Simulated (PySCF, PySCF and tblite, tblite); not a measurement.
# C5H4BrFO: telling isomers apart by computed NMR, part 3 of 3

PySCF and tblite. Atoms count from 0.

## Step 17: Shieldings, isomer E, conformer 1: BP86/def2-SVP

Job settings and geometry (Å):

```
{"job": {"xc": "BP86", "basis": "def2-SVP", "scf": {"level_shift": 0.2}, "kind": "nmr", "pop": false}, "charge": 0, "multiplicity": 1}
F     -2.512408     0.796322    -0.194894
C     -1.769482    -0.309426     0.118706
C     -0.318689     0.023662    -0.003666
C      0.216214     1.225280    -0.365620
O      1.564968     1.151628    -0.366870
C      1.894558    -0.096699    -0.005871
Br     3.721924    -0.525399     0.088966
C      0.784015    -0.848253     0.233684
H     -2.064775    -1.106614    -0.575409
H     -2.036163    -0.600030     1.142887
H     -0.227628     2.168563    -0.635133
H      0.748665    -1.879719     0.537192
```

The program printed:

```text
final grid: 113416 points
cycle   1  E = -2941.6943084508  dE =  1.922e-01  |g| = 7.463e-01  |ddm| = 4.120e+00
cycle   2  E = -2941.6289665704  dE =  6.534e-02  |g| = 1.017e+00  |ddm| = 1.551e+00
cycle   3  E = -2941.7992279386  dE = -1.703e-01  |g| = 1.957e-01  |ddm| = 6.105e-01
cycle   4  E = -2941.8069493305  dE = -7.721e-03  |g| = 6.306e-02  |ddm| = 1.972e-01
cycle   5  E = -2941.8077780705  dE = -8.287e-04  |g| = 8.479e-03  |ddm| = 6.967e-02
cycle   6  E = -2941.8077933283  dE = -1.526e-05  |g| = 6.040e-03  |ddm| = 1.601e-02
cycle   7  E = -2941.8078005715  dE = -7.243e-06  |g| = 1.915e-03  |ddm| = 5.663e-03
cycle   8  E = -2941.8078012123  dE = -6.408e-07  |g| = 6.965e-04  |ddm| = 2.030e-03
cycle   9  E = -2941.8078012521  dE = -3.983e-08  |g| = 2.000e-04  |ddm| = 7.314e-04
cycle  10  E = -2941.8078012620  dE = -9.865e-09  |g| = 4.211e-05  |ddm| = 2.528e-04
cycle  11  E = -2941.8078012627  dE = -6.576e-10  |g| = 1.962e-05  |ddm| = 7.649e-05
level shift removed, Fock matrix diagonalised once more
converged SCF energy = -2941.8078012627

GIAO shielding tensors (ppm)
atom      isotropic    diamagn.    paramagn.     s11        s22        s33       span
  0 F      432.911     467.675     -34.764    405.535    426.932    466.265     60.731
  1 C      112.090     243.802    -131.712     79.049     91.665    165.557     86.508
  2 C       66.049     257.855    -191.806      7.495     46.527    144.126    136.631
  3 C       59.923     255.522    -195.600      3.932     57.691    118.145    114.213
  4 O       44.532     396.508    -351.976    -70.807    -23.207    227.609    298.416
  5 C       53.620     262.631    -209.010      1.048     72.564     87.250     86.202
  6 Br    2069.447    3117.854   -1048.407   1501.291   1805.136   2901.915   1400.624
  7 C       87.757     251.304    -163.547     17.134     89.996    156.141    139.007
  8 H       26.009      28.437      -2.428     21.241     27.299     29.488      8.247
  9 H       26.009      28.443      -2.434     21.243     27.297     29.486      8.243
 10 H       24.506      33.073      -8.568     21.323     24.850     27.344      6.021
 11 H       25.692      32.972      -7.280     22.561     25.036     29.478      6.917
```

It took 23 s on 1 thread of Arm Neoverse V1, shared host.

In short: HOMO -5.64 eV, LUMO -0.97 eV; dipole 1.47 D.

## Step 18: The ensemble, isomer E: properties at BP86/def2-SVP

Job settings and geometry (Å):

```
{"job": {"study": "conf", "smiles": "FCc1coc(Br)c1", "search": {"seed": 3422, "n_embed": 60, "ff_keep": 14, "window": 2.5, "nmax": 4, "temps": [250, 298.15, 350], "t_ref": 298.15, "order": 0.002}, "level": {"nmr": {"xc": "BP86", "basis": "def2-SVP", "scf": {"level_shift": 0.2}}, "alter": {"geometry": "GFN1-xTB"}, "change": "BP86/def2-SVP; level_shift 0.2; GFN1-xTB geometries"}, "kind": "conf"}, "charge": 0, "multiplicity": 1}
F     -2.512408     0.796322    -0.194894
C     -1.769482    -0.309426     0.118706
C     -0.318689     0.023662    -0.003666
C      0.216214     1.225280    -0.365620
O      1.564968     1.151628    -0.366870
C      1.894558    -0.096699    -0.005871
Br     3.721924    -0.525399     0.088966
C      0.784015    -0.848253     0.233684
H     -2.064775    -1.106614    -0.575409
H     -2.036163    -0.600030     1.142887
H     -0.227628     2.168563    -0.635133
H      0.748665    -1.879719     0.537192
```

The program printed:

```text
conformer  sym    E(xTB)   E(DFT)   G(298.15 K)  weight  dipole/D
    1     Cs      0.000    0.000    0.000   1.0000    1.475

mean shielding (ppm) by class
class atoms           250 K   298.15 K      350 K
  0 F  0            432.911    432.911    432.911
  1 C  1             112.09     112.09     112.09
  2 C  2             66.049     66.049     66.049
  3 C  3             59.923     59.923     59.923
  4 O  4             44.532     44.532     44.532
  5 C  5              53.62      53.62      53.62
  6 Br 6           2069.447   2069.447   2069.447
  7 C  7             87.757     87.757     87.757
  8 H  8,9           26.009     26.009     26.009
  9 H  10            24.506     24.506     24.506
 10 H  11            25.692     25.692     25.692
```

Wall time 23 s (1 thread of Arm Neoverse V1, shared host). This counts the runs that the step sums up.

Against the first level, at 298 K (shieldings, ppm; largest changes first):

| atoms | PBE0/pcSseg-1 | BP86/def2-SVP | change |
| --- | --- | --- | --- |
| O4 | 23.9 | 44.5 | +20.7 |
| C3 | 42.4 | 59.9 | +17.5 |
| C7 | 71.5 | 87.8 | +16.3 |
| C5 | 40.9 | 53.6 | +12.8 |
| C2 | 53.7 | 66.0 | +12.4 |
| C1 | 104.0 | 112.1 | +8.1 |
| Br6 | 2077 | 2069 | -8 |
| F0 | 438.0 | 432.9 | -5.1 |
| H11 | 25.30 | 25.69 | +0.39 |
| H10 | 24.15 | 24.51 | +0.36 |

Weights: from PBE0/pcSseg-1 energies 1: 100 %; from BP86/def2-SVP energies 1: 100 % (with a dispersion term where the level has one and the same thermal terms, so they don't follow from the SCF energies alone). Times: 23 s and 23 s.

## Step 19: The test of assignment

Job settings and geometry (Å):

```
{"job": {"study": "set", "relation": "regioisomers", "members": [{"smiles": "[F:1][CH2:2][c:3]1[cH:4][cH:5][c:6]([Br:7])[o:8]1"}, {"smiles": "[F:1][CH2:2][c:3]1[cH:4][o:5][cH:6][c:7]1[Br:8]"}, {"smiles": "[F:1][CH2:2][c:3]1[o:4][cH:5][cH:6][c:7]1[Br:8]"}, {"smiles": "[F:1][CH2:2][c:3]1[cH:4][cH:5][o:6][c:7]1[Br:8]"}, {"smiles": "[F:1][CH2:2][c:3]1[cH:4][o:5][c:6]([Br:7])[cH:8]1"}], "charge": 0, "search": {"seed": 3422, "n_embed": 60, "ff_keep": 14, "window": 2.5, "nmax": 4, "temps": [250, 298.15, 350], "t_ref": 298.15, "order": 0.002}, "level": {"nmr": {"xc": "PBE0", "basis": "pcSseg-1"}}, "dp4": {"C": [2.5, 10], "H": [0.2, 10]}, "second_levels": [{"nmr": {"xc": "BP86", "basis": "def2-SVP", "scf": {"level_shift": 0.2}}, "wide": true, "alter": {"geometry": "GFN1-xTB"}, "change": "BP86/def2-SVP; level_shift 0.2; GFN1-xTB geometries"}], "kind": "set"}, "charge": 0, "multiplicity": 1}
F     -2.570045    -0.823291    -0.369539
C     -1.918129     0.282360     0.097866
C     -0.441797     0.073925     0.024192
C      0.306785    -0.979398    -0.406647
C      1.664056    -0.603397    -0.237887
C      1.622746     0.651540     0.283507
Br     2.981588     1.824812     0.784154
O      0.357275     1.079298     0.449509
H     -2.245132     0.443017     1.133094
H     -2.230444     1.133510    -0.520635
H     -0.062161    -1.905521    -0.794945
H      2.536457    -1.177541    -0.468696
```

The program printed:

```text
isomer  G rel   conformers  SMILES
A     2.020      1   FCc1ccc(Br)o1
B     1.311      1   FCc1cocc1Br
C     0.000      1   FCc1occc1Br
D     1.349      1   FCc1ccoc1Br
E     2.598      1   FCc1coc(Br)c1

signals of isomer E at the second level: probabilities [0.0, 0.0, 1e-05, 1e-05, 0.99998]
```

The 5 candidates (regioisomers), with energies and dipoles from their ensembles above, at 298 K; shieldings at PBE0/pcSseg-1:

| isomer | SMILES | conformers | ΔE | ΔG | μ rms (D) |
| --- | --- | --- | --- | --- | --- |
| A | FCc1ccc(Br)o1 | 1 | 2.08 | 2.02 | 0.05 |
| B | FCc1cocc1Br | 1 | 1.02 | 1.31 | 0.80 |
| C | FCc1occc1Br | 1 | 0.00 | 0.00 | 2.31 |
| D | FCc1ccoc1Br | 1 | 1.45 | 1.35 | 1.71 |
| E | FCc1coc(Br)c1 | 1 | 2.33 | 2.60 | 1.68 |

Energies in kcal/mol.

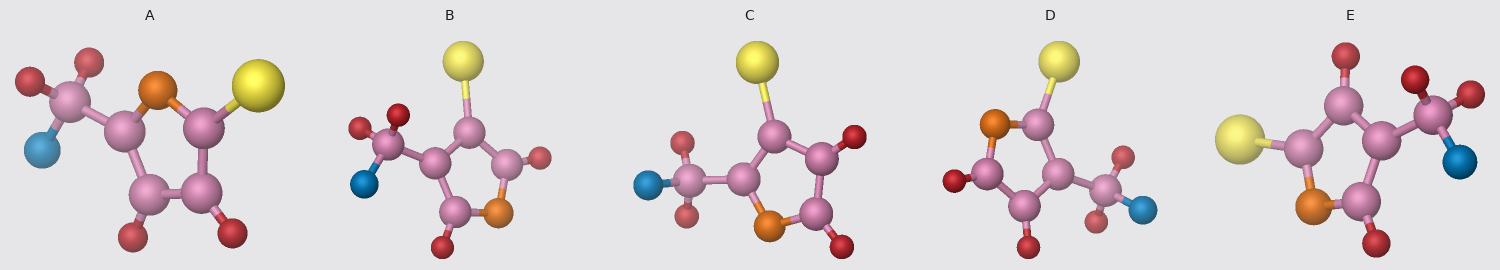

The leading conformer of each candidate.

The signals of isomer E, computed at a second level (BP86/def2-SVP on GFN1-xTB geometries), stand in for a spectrum. The test takes 5 C values, 4 H values (hydrogens on carbon alone). Each candidate's shieldings are matched to them as sorted lists by a straight-line fit, or by a shift alone where signals are few or close (slope 1; a small slope inflates the errors), and the errors are weighed by Student-t tails (C: width 2.5 ppm, H: width 0.2 ppm).

| candidate | C slope | C mean error | C largest | H slope | H mean error | H largest | P(C) | P(H) | P(all) |
| --- | --- | --- | --- | --- | --- | --- | --- | --- | --- |
| A | 1.15 | 5.3 | 13.3 | 0.55 | 0.45 | 0.91 | 0.0 | 0.0 | 0.0 |
| B | 1.07 | 3.2 | 7.2 | 0.97 | 0.48 | 0.96 | 5.8 | 0.0 | 0.0 |
| C | 1.25 | 4.8 | 9.0 | 1.17 | 0.21 | 0.42 | 0.0 | 2.1 | 0.0 |
| D | 1.13 | 3.9 | 8.5 | 1.18 | 0.29 | 0.58 | 0.6 | 0.2 | 0.0 |
| E | 1.09 | 2.4 | 3.6 | 1.09 | 0.06 | 0.11 | 93.6 | 97.8 | 100.0 |

Errors in ppm, probabilities in per cent.

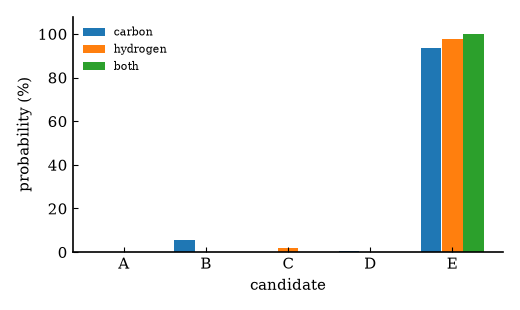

Probabilities for the signals of isomer E.

## Step 20: Outcome

This closing draws on all 3 parts.

| quantity | value |
| --- | --- |
| conformers, isomer A | 1; the first in weight is no. 1 (Cs), 100 % at 298 K |
| root-mean-square dipole, isomer A | 0.05 D |
| averaged $^{13}$C shifts, isomer A (PBE0/pcSseg-1) | 158.8, 144.0, 120.2, 115.0, 83.0 ppm |
| averaged $^{1}$H shifts, isomer A (PBE0/pcSseg-1) | 6.75, 6.70, 5.84 ppm |
| averaged $^{19}$F shifts, isomer A (PBE0/pcSseg-1) | -274.2 ppm |
| conformers, isomer B | 1; the first in weight is no. 1 (Cs), 100 % at 298 K |
| root-mean-square dipole, isomer B | 0.80 D |
| averaged $^{13}$C shifts, isomer B (PBE0/pcSseg-1) | 148.2, 143.3, 132.0, 120.4, 83.1 ppm |
| averaged $^{1}$H shifts, isomer B (PBE0/pcSseg-1) | 7.56, 7.54, 5.93 ppm |
| averaged $^{19}$F shifts, isomer B (PBE0/pcSseg-1) | -272.1 ppm |
| conformers, isomer C | 1; the first in weight is no. 1 (C1), 100 % at 298 K |
| root-mean-square dipole, isomer C | 2.31 D |
| averaged $^{13}$C shifts, isomer C (PBE0/pcSseg-1) | 156.3, 147.5, 127.8, 122.5, 76.7 ppm |
| averaged $^{1}$H shifts, isomer C (PBE0/pcSseg-1) | 7.57, 6.78, 5.73 ppm |
| averaged $^{19}$F shifts, isomer C (PBE0/pcSseg-1) | -230.2 ppm |
| conformers, isomer D | 1; the first in weight is no. 1 (C1), 100 % at 298 K |
| root-mean-square dipole, isomer D | 1.71 D |
| averaged $^{13}$C shifts, isomer D (PBE0/pcSseg-1) | 149.2, 144.3, 130.0, 120.8, 79.1 ppm |
| averaged $^{1}$H shifts, isomer D (PBE0/pcSseg-1) | 7.60, 7.03, 5.70 ppm |
| averaged $^{19}$F shifts, isomer D (PBE0/pcSseg-1) | -237.2 ppm |
| conformers, isomer E | 1; the first in weight is no. 1 (Cs), 100 % at 298 K |
| root-mean-square dipole, isomer E | 1.68 D |
| averaged $^{13}$C shifts, isomer E (PBE0/pcSseg-1) | 146.1, 144.5, 133.3, 115.5, 83.0 ppm |
| averaged $^{1}$H shifts, isomer E (PBE0/pcSseg-1) | 7.57, 6.41, 5.90 ppm |
| averaged $^{19}$F shifts, isomer E (PBE0/pcSseg-1) | -267.0 ppm |
| lowest in free energy | isomer C |
| signals of E (BP86/def2-SVP on GFN1-xTB geometries) | best fit E, 100 % |

What this shows: The search found one conformer for isomer A in the window, so the averages are its own values. Spin-orbit coupling is left out, which matters at and beside the heavy atoms. The search found one conformer for isomer B in the window, so the averages are its own values. The search found one conformer for isomer C in the window, so the averages are its own values. The search found one conformer for isomer D in the window, so the averages are its own values. The search found one conformer for isomer E in the window, so the averages are its own values. Between PBE0/pcSseg-1 and BP86/def2-SVP, O4 of isomer E changes most, by 20.7 ppm of raw shielding (the geometries differ too). The test names the right isomer, E, with 100 %. The stand-in spectrum is computed, so it shares conformers and some errors with the candidates; a measured one would test harder.
